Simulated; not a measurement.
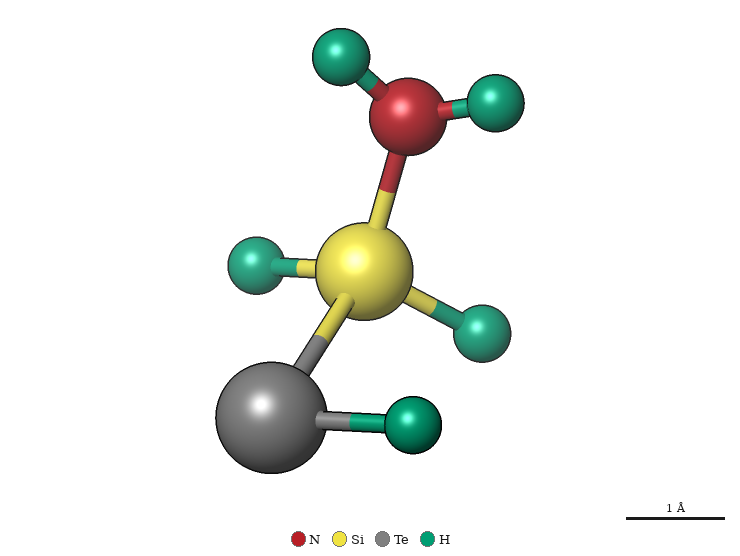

Rendered structure (ball-and-stick style). Every bond is drawn as one stick, whatever its order.

Description:

It has 8 atoms: 5 hydrogen, 1 nitrogen, 1 silicon and 1 tellurium (H5NSiTe). Its SMILES string is `N[SiH2][TeH]`. It has no ring. Among its groups: Si–H bond, Si–N bond. This geometry has C1 symmetry. Coordination, clear cases only: 1 Si tetrahedral; 1 Te bent.

More results for the same structure follow; atom numbers are the same in all pictures, views and colours differ. The geometry was computed by an optimisation with PBE0-D4/def2-TZVP.

## Shape

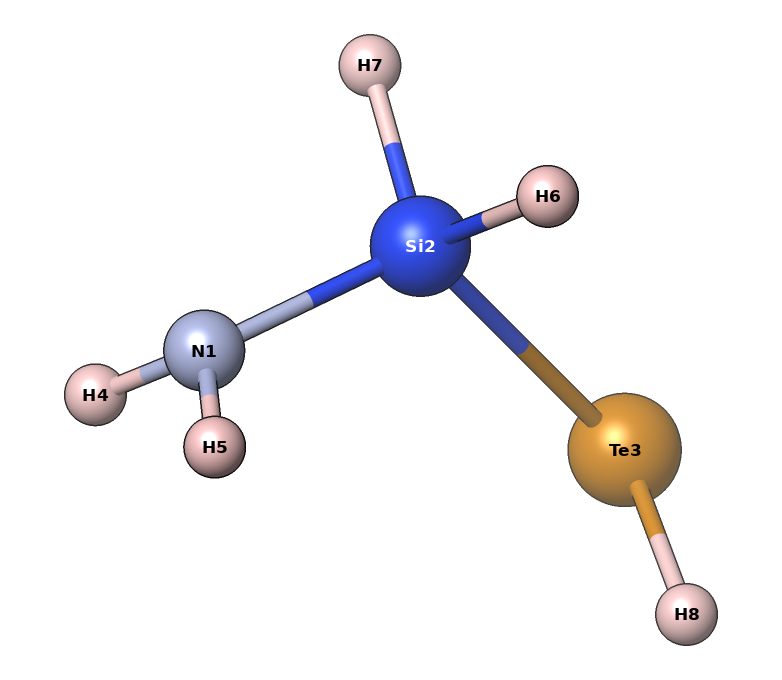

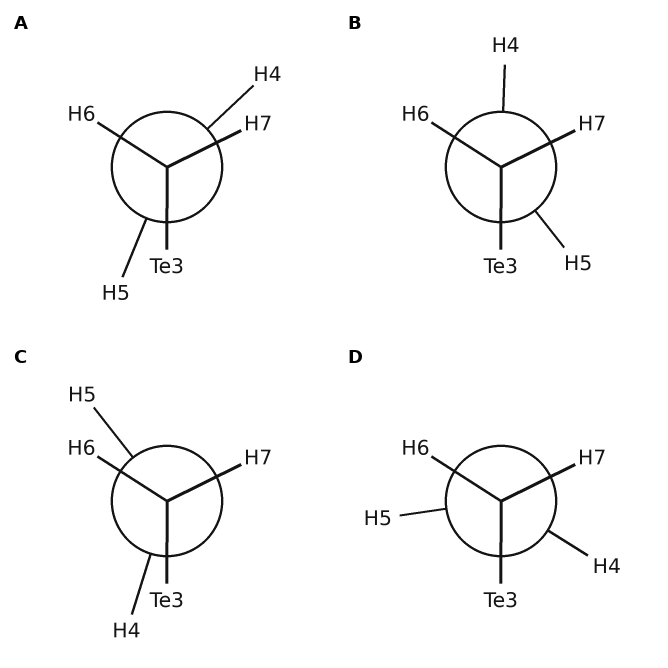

Atoms fade into the background with distance from the viewer. Bonds that would overlap in a projection are set slightly apart.

Which Newman projection shows the view along Si2–N1, with Si2 in front?

Answer. D. The torsion angle Te3–Si2–N1–H4 is −58°, synclinal (gauche).

## Vibrations

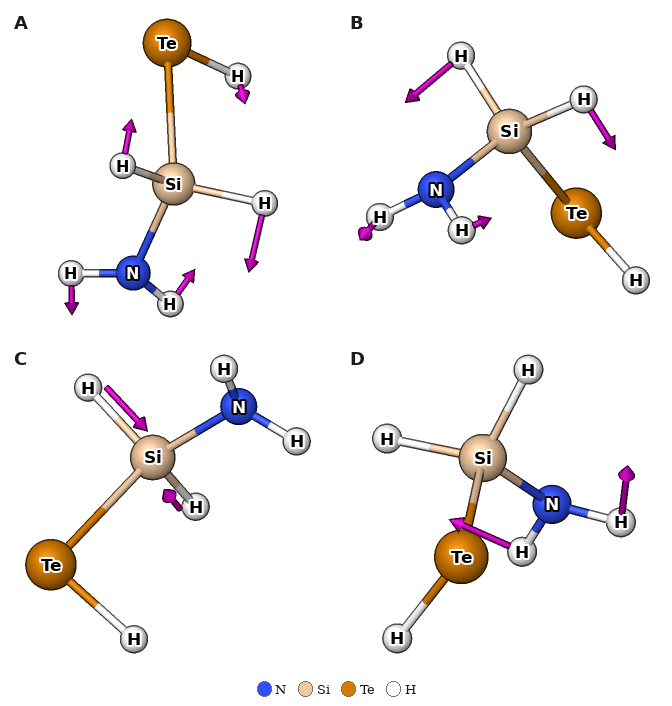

4 normal modes of one molecule or complex, as arrows. Harmonic vibrations computed with RKS PBE0-D4/def2-TZVP, core potentials on Te at a stationary point of the same level.

Match the panels to the wavenumbers 733 cm⁻¹, 907 cm⁻¹, 1585 cm⁻¹, 2230 cm⁻¹.

Answer. A: 733 cm⁻¹, angle bending
B: 907 cm⁻¹, angle bending
C: 2230 cm⁻¹, in-phase stretching of 2 Si–H bonds
D: 1585 cm⁻¹, H–N–H bending

## Charges

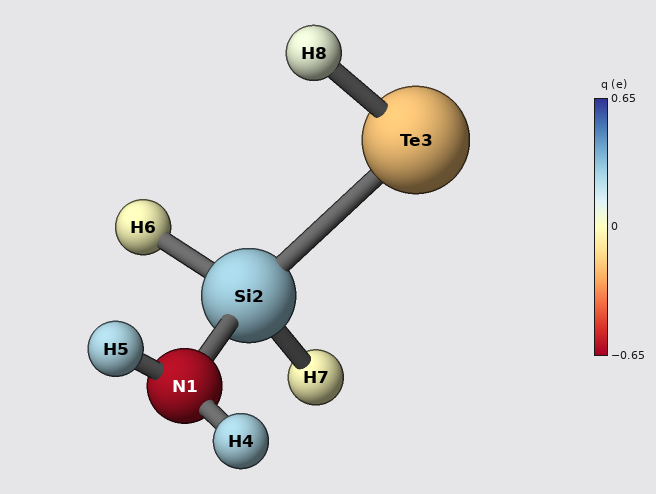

Atoms are coloured by their Mulliken charges. Properties computed with RKS PBE0-D4/def2-TZVP, core potentials on Te.

List the Mulliken charges.

```csv
atom,value (e)
N1,−0.60
Si2,0.26
Te3,−0.19
H4,0.24
H5,0.24
H6,−0.01
H7,−0.01
H8,0.06
```

## Dipole moment

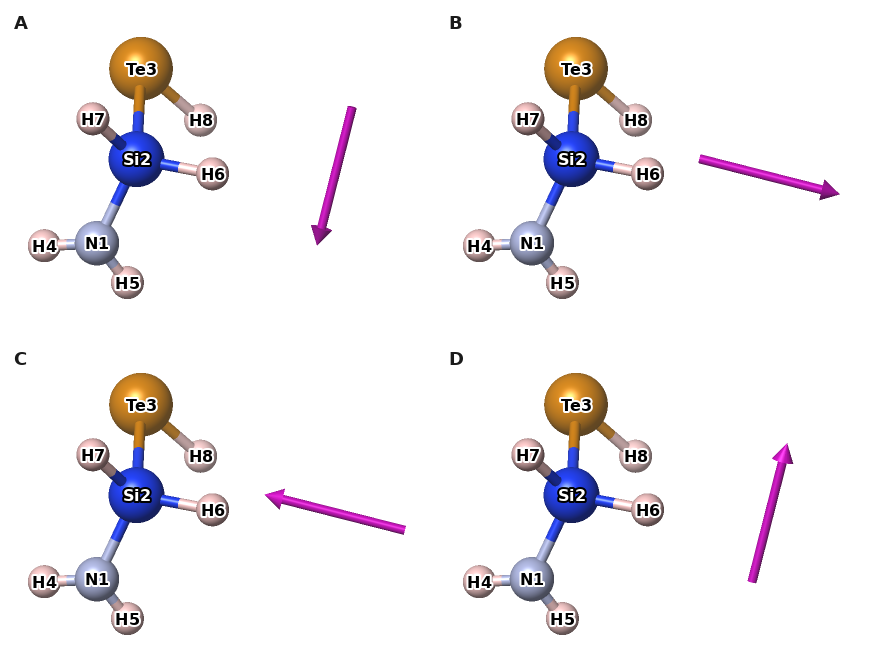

The same molecule four times, each with an arrow. Level of theory: RKS r2SCAN-D4/def2-TZVPP, core potentials on Te.

Which arrow points along the dipole moment, from the negative to the positive end?

Answer. A. The dipole moment is 1.79 D; it points from the side of Te3 to the side of H5 (the outermost atoms at the two ends).

Mulliken values depend strongly on the basis set and can even reverse the polarity of a bond.

Wall time of the runs with 8 atoms in the input: r2SCAN-D4/def2-TZVPP single point, 4.7 s; PBE0-D4/def2-TZVP relaxation, 77 s; PBE0-D4/def2-TZVP vibrational analysis, 91 s. They ran on 2 threads of Arm Neoverse V2. Launch command: `dft run in.yaml --threads 2 --pin off --events-out ev --progress --plain --max-ram 4352MiB`. This isn't a like-for-like benchmark. The hosts were shared with other jobs. The program was a development build.
